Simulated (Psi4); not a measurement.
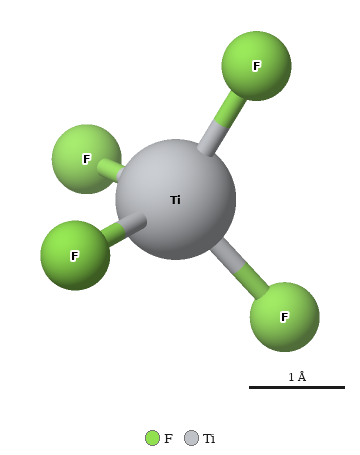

Fig. 1: The starting structure (ball-and-stick view, seen on its broad side). Sticks mark near contacts. Bond lengths as drawn: F–Ti 1.74 Å.

Geometry relaxation, with input and output: TiF4 (part 1 of 4)

- system: TiF4
- method: MP2/def2-SVPD, RHF (Psi4 1.11)

The geometry comes from this level: PBE0-D4/def2-TZVP.

**Input file (calc.in)**
```
memory 1600 mb

molecule {
  0 1
  F      0.175050    -0.756690     1.556510
  Ti    -0.000010     0.000040     0.000020
  F     -1.250130     1.207040     0.079520
  F     -0.427660    -1.200750    -1.183680
  F      1.502740     0.750380    -0.452370
  symmetry c1
}

set basis def2-SVPD
set num_frozen_docc 9

optimize('mp2')
```

Command:
```bash
psi4 -i calc.in -o calc.out -n 1
```

**The program's output**
```
Psi4 1.11 release

gradient() will perform analytic gradient computation.
    SCF Algorithm Type (re)set to DF.

   => Loading Basis Set <=

    Name: DEF2-SVPD
    Role: ORBITAL
    Keyword: BASIS

         ---------------------------------------------------------
                                   SCF
                              RHF Reference
                        1 Threads,   1525 MiB Core
         ---------------------------------------------------------

  ==> Geometry <==

    Molecular point group: c1
    Full point group: C1

    Geometry (in Angstrom), charge = 0, multiplicity = 1:

       Center              X                  Y                   Z               Mass
    ------------   -----------------  -----------------  -----------------  -----------------
         F            0.175053868593    -0.756702408668     1.556505328518    18.998403162730
         TI          -0.000006131407     0.000027591332     0.000015328518    47.947941980000
         F           -1.250126131407     1.207027591332     0.079515328518    18.998403162730
         F           -0.427656131407    -1.200762408668    -1.183684671482    18.998403162730
         F            1.502743868593     0.750367591332    -0.452374671482    18.998403162730

  Running in c1 symmetry.

  Rotational constants: A =      0.10997  B =      0.10996  C =      0.10996 [cm^-1]
  Rotational constants: A =   3296.91328  B =   3296.57863  C =   3296.41101 [MHz]
  Nuclear repulsion =  331.469148447918371

  Charge       = 0
  Multiplicity = 1
  Electrons    = 58
  Nalpha       = 29
  Nbeta        = 29

  ==> Algorithm <==

  SCF Algorithm Type is DF.
  DIIS enabled.
  MOM disabled.
  Fractional occupation disabled.
  Guess Type is SAD.
  Energy threshold   = 1.00e-10
  Density threshold  = 1.00e-10
  Integral threshold = 1.00e-12

  ==> Primary Basis <==

  Basis Set: DEF2-SVPD
    Blend: DEF2-SVPD
    Number of shells: 48
    Number of basis functions: 126
    Number of Cartesian functions: 139
    Spherical Harmonics?: true
    Max angular momentum: 3

   => Loading Basis Set <=

    Name: (DEF2-SVPD AUX)
    Role: JKFIT
    Keyword: DF_BASIS_SCF

  ==> Integral Setup <==

  DFHelper Memory: AOs need 0.074 GiB; user supplied 1.118 GiB.
  SCF_SUBTYPE=INCORE selected. In-core MEM_DF algorithm will be used.
  Using in-core AOs.

  ==> MemDFJK: Density-Fitted J/K Matrices <==

    J tasked:                   Yes
    K tasked:                   Yes
    wK tasked:                   No
    Memory [MiB]:              1144
    Algorithm:                 Core
    Schwarz Cutoff:           1E-12
    Mask sparsity (%):       1.5369
    Fitting Condition:        1E-10

   => Auxiliary Basis Set <=

  Basis Set: (DEF2-SVPD AUX)
    Blend: DEF2-UNIVERSAL-JKFIT
    Number of shells: 158
    Number of basis functions: 572
    Number of Cartesian functions: 749
    Spherical Harmonics?: true
    Max angular momentum: 6

  Minimum eigenvalue in the overlap matrix is 5.6704159721E-04.
  Reciprocal condition number of the overlap matrix is 9.5157113104E-05.
    Using symmetric orthogonalization.

  ==> Pre-Iterations <==

  SCF Guess: Superposition of Atomic Densities via on-the-fly atomic UHF (no occupation information).

   -------------------------
    Irrep   Nso     Nmo
   -------------------------
     A        126     126
   -------------------------
    Total     126     126
   -------------------------

  ==> Iterations <==

                           Total Energy        Delta E     RMS |[F,P]|

   @DF-RHF iter SAD: -1243.79366027477727   -1.24379e+03   0.00000e+00
   @DF-RHF iter   1: -1245.67121484701897   -1.87755e+00   7.67947e-03 ADIIS/DIIS
   @DF-RHF iter   2: -1245.58472828958520    8.64866e-02   9.09843e-03 ADIIS/DIIS
   @DF-RHF iter   3: -1246.02665385419596   -4.41926e-01   4.23179e-04 ADIIS/DIIS
   @DF-RHF iter   4: -1246.02793873702944   -1.28488e-03   1.05807e-04 ADIIS/DIIS
   @DF-RHF iter   5: -1246.02807741126844   -1.38674e-04   3.41417e-05 DIIS
   @DF-RHF iter   6: -1246.02810299338444   -2.55821e-05   8.71736e-06 DIIS
   @DF-RHF iter   7: -1246.02810528424470   -2.29086e-06   2.38724e-06 DIIS
   @DF-RHF iter   8: -1246.02810543894202   -1.54697e-07   3.03917e-07 DIIS
   @DF-RHF iter   9: -1246.02810544060981   -1.66779e-09   4.79390e-08 DIIS
   @DF-RHF iter  10: -1246.02810544062868   -1.88720e-11   2.40199e-08 DIIS
   @DF-RHF iter  11: -1246.02810544063141   -2.72848e-12   2.12264e-09 DIIS
   @DF-RHF iter  12: -1246.02810544063072    6.82121e-13   2.45268e-10 DIIS
   @DF-RHF iter  13: -1246.02810544063163   -9.09495e-13   5.72398e-11 DIIS
  Energy and wave function converged.

  ==> Post-Iterations <==

    Orbital Energies [Eh]
    ---------------------

    Doubly Occupied:

       1A   -183.617902     2A    -26.328648     3A    -26.328610
       4A    -26.328608     5A    -26.328608     6A    -21.800997
       7A    -18.173214     8A    -18.173214     9A    -18.173213
      10A     -3.158928    11A     -2.084494    12A     -2.084489
      13A     -2.084488    14A     -1.576726    15A     -1.556233
      16A     -1.556230    17A     -1.556226    18A     -0.733040
      19A     -0.733038    20A     -0.733030    21A     -0.718543
      22A     -0.718533    23A     -0.712967    24A     -0.687866
      25A     -0.687864    26A     -0.687863    27A     -0.668869
      28A     -0.668866    29A     -0.668865

    Virtual:

      30A      0.036401    31A      0.036411    32A      0.040210
      33A      0.068679    34A      0.068692    35A      0.068696
      36A      0.083476    37A      0.083476    38A      0.083477
      39A      0.181719    40A      0.211511    41A      0.211514
      42A      0.211520    43A      0.243833    44A      0.243840
      45A      0.286950    46A      0.317554    47A      0.317559
      48A      0.317574    49A      0.324500    50A      0.324501
      51A      0.324501    52A      0.414415    53A      0.414425
      54A      0.414433    55A      0.475394    56A      0.475414
      57A      0.475433    58A      0.611935    59A      0.679732
      60A      0.679745    61A      0.679762    62A      0.681361
      63A      0.681371    64A      0.756252    65A      0.756261
      66A      0.756298    67A      0.761008    68A      0.859248
      69A      0.859251    70A      0.859256    71A      0.872255
      72A      0.872289    73A      1.023057    74A      1.023092
      75A      1.023112    76A      1.028382    77A      1.028387
      78A      1.028399    79A      1.059085    80A      1.059114
      81A      1.227644    82A      1.227663    83A      1.227674
      84A      1.568417    85A      1.568419    86A      1.568420
      87A      1.673667    88A      1.772254    89A      1.772316
      90A      1.772336    91A      1.890382    92A      1.890392
      93A      1.890408    94A      2.043939    95A      2.043940
      96A      2.043941    97A      2.053781    98A      2.093536
      99A      2.093544   100A      2.093579   101A      2.120432
     102A      2.120496   103A      2.163568   104A      2.163588
     105A      2.163602   106A      2.217805   107A      3.650365
     108A      3.650403   109A      3.656319   110A      3.656329
     111A      3.656337   112A      3.697962   113A      3.697967
     114A      3.697973   115A      3.711265   116A      3.711276
     117A      3.718540   118A      3.718549   119A      3.718555
     120A      3.855189   121A      3.855199   122A      3.855208
     123A      4.002724   124A      4.002751   125A      4.002757
     126A      4.178236

    Final Occupation by Irrep:
              A
    DOCC [    29 ]
    NA   [    29 ]
    NB   [    29 ]

  @DF-RHF Final Energy: -1246.02810544063163

   => Energetics <=

    Nuclear Repulsion Energy =            331.4691484479183714
    One-Electron Energy =               -2376.3341643405437935
    Two-Electron Energy =                 798.8369104519938446
    Total Energy =                      -1246.0281054406316343

Computation Completed

Properties will be evaluated at   0.000000,   0.000000,   0.000000 [a0]

Properties computed using the SCF density matrix

 Multipole Moments:

 ------------------------------------------------------------------------------------
     Multipole            Electronic (a.u.)      Nuclear  (a.u.)        Total (a.u.)
 ------------------------------------------------------------------------------------

 L = 1.  Multiply by 2.5417464519 to convert [e a0] to [Debye]
 Dipole X            :         -0.0000268            0.0000083           -0.0000185
 Dipole Y            :          0.0001832           -0.0000372            0.0001460
 Dipole Z            :          0.0000964           -0.0000207            0.0000757
 Magnitude           :                                                    0.0001655

 ------------------------------------------------------------------------------------

	total time  =          3 seconds =       0.05 minutes

  //>>>>>>>>>>>>>>>>>>>>>>>>>>>>>>>>>>>//
  //               DFMP2               //
  //<<<<<<<<<<<<<<<<<<<<<<<<<<<<<<<<<<<//

   => Loading Basis Set <=

    Name: (DEF2-SVPD AUX)
    Role: RIFIT
    Keyword: DF_BASIS_MP2

	 --------------------------------------------------------
	                          DF-MP2
	      2nd-Order Density-Fitted Moller-Plesset Theory
	              RMP2 Wavefunction,   1 Threads

	 --------------------------------------------------------

   => Auxiliary Basis Set <=

  Basis Set: (DEF2-SVPD AUX)
    Blend: DEF2-SVPD-RI
    Number of shells: 116
    Number of basis functions: 408
    Number of Cartesian functions: 509
    Spherical Harmonics?: true
    Max angular momentum: 5

	 --------------------------------------------------------
	                 NBF =   126, NAUX =   408
	 --------------------------------------------------------
	   CLASS    FOCC     OCC    AOCC    AVIR     VIR    FVIR
	   PAIRS       9      29      20      97      97       0
	 --------------------------------------------------------

  DFHelper Memory: AOs need 0.074 GiB; user supplied 1.118 GiB.
  SCF_SUBTYPE=INCORE selected. In-core MEM_DF algorithm will be used.
  Using in-core AOs.

         ------------------------------------------------------------
                                     CPHF
         ------------------------------------------------------------

  ==> Geometry <==

    Molecular point group: c1
    Full point group: C1

    Geometry (in Angstrom), charge = 0, multiplicity = 1:

       Center              X                  Y                   Z               Mass
    ------------   -----------------  -----------------  -----------------  -----------------
         F            0.175053868593    -0.756702408668     1.556505328518    18.998403162730
         TI          -0.000006131407     0.000027591332     0.000015328518    47.947941980000
         F           -1.250126131407     1.207027591332     0.079515328518    18.998403162730
         F           -0.427656131407    -1.200762408668    -1.183684671482    18.998403162730
         F            1.502743868593     0.750367591332    -0.452374671482    18.998403162730

  Nuclear repulsion =  331.469148447918371
  Reference energy  = -1246.028105440631634

  ==> Basis Set <==

  Basis Set: DEF2-SVPD
    Blend: DEF2-SVPD
    Number of shells: 48
    Number of basis functions: 126
    Number of Cartesian functions: 139
    Spherical Harmonics?: true
    Max angular momentum: 3

   Number of roots    =         1
   Preconditioning    =    JACOBI
   Convergence cutoff =     1E-06
   Maximum iterations =       100

   => Auxiliary Basis Set <=

  Basis Set: (DEF2-SVPD AUX)
    Blend: DEF2-UNIVERSAL-JKFIT
    Number of shells: 158
    Number of basis functions: 572
    Number of Cartesian functions: 749
    Spherical Harmonics?: true
    Max angular momentum: 6

  ==> CPHF Iterations <==

  => Iterations <=

             Iter  Converged  Remaining    Residual
  CGR           1          0          1   1.398E-01
  CGR           2          0          1   3.816E-02
  CGR           3          0          1   1.609E-02
  CGR           4          0          1   2.581E-03
  CGR           5          0          1   3.718E-04
  CGR           6          0          1   8.376E-05
  CGR           7          0          1   8.262E-06
  CGR           8          0          1   1.588E-06
  CGR           9          1          0   3.283E-07

    CGRSolver converged.

  ==> DFCorrGrad: Density-Fitted Correlated Gradients <==

    Integrals threads:           1
    Memory [GiB]:            1.118
    Schwarz Cutoff:          0E+00
    Fitting Condition:       1E-10

   => Auxiliary Basis Set <=

  Basis Set: (DEF2-SVPD AUX)
    Blend: DEF2-UNIVERSAL-JKFIT
    Number of shells: 158
    Number of basis functions: 572
    Number of Cartesian functions: 749
    Spherical Harmonics?: true
    Max angular momentum: 6

	-----------------------------------------------------------
	 ==================> DF-MP2 Energies <====================
	-----------------------------------------------------------
	 Reference Energy          =   -1246.0281054406316343 [Eh]
	 Singles Energy            =      -0.0000000000000000 [Eh]
	 Same-Spin Energy          =      -0.3300671869265019 [Eh]
	 Opposite-Spin Energy      =      -0.7896785780087614 [Eh]
	 Correlation Energy        =      -1.1197457649352633 [Eh]
	 Total Energy              =   -1247.1478512055668944 [Eh]
	-----------------------------------------------------------
	 ================> DF-SCS-MP2 Energies <==================
	-----------------------------------------------------------
	 SCS Same-Spin Scale       =       0.3333333333333333 [-]
	 SCS Opposite-Spin Scale   =       1.2000000000000000 [-]
	 SCS Same-Spin Energy      =      -0.1100223956421673 [Eh]
	 SCS Opposite-Spin Energy  =      -0.9476142936105136 [Eh]
	 SCS Correlation Energy    =      -1.0576366892526810 [Eh]
	 SCS Total Energy          =   -1247.0857421298842382 [Eh]
	-----------------------------------------------------------

  -Total Gradient:
     Atom            X                  Y                   Z
    ------   -----------------  -----------------  -----------------
       1       -0.000785445803     0.003377778023    -0.006948035563
       2        0.000002924746     0.000006134447     0.000001737813
       3        0.005577791931    -0.005388393058    -0.000350708953
       4        0.001915895010     0.005361149868     0.005283136420
       5       -0.006711165881    -0.003356669272     0.002013870282

	total time  =          6 seconds =       0.10 minutes

    			-----------------------------------------

    			 OPTKING 3.0: for geometry optimizations

    			        with contributions from

    			-----------------------------------------

	                            ===> Fragment 1 <==

	 Z (Atomic Numbers)          Masses                          Geom
	       9.000000            18.998403          0.33080387 -1.42996031  2.94136878
	      22.000000            47.947942         -0.00001159  0.00005214  0.00002897
	       9.000000            18.998403         -2.36239601  2.28095157  0.15026219
	       9.000000            18.998403         -0.80815296 -2.26911209 -2.23683985
	       9.000000            18.998403          2.83977435  1.41798924 -0.85486424
```

Cost: the Psi4 run behind this (5 atoms in its input) needed 25 s of wall time on one thread of Intel Xeon Platinum 8259CL (Skylake/Cascade Lake). The host was shared with other jobs.
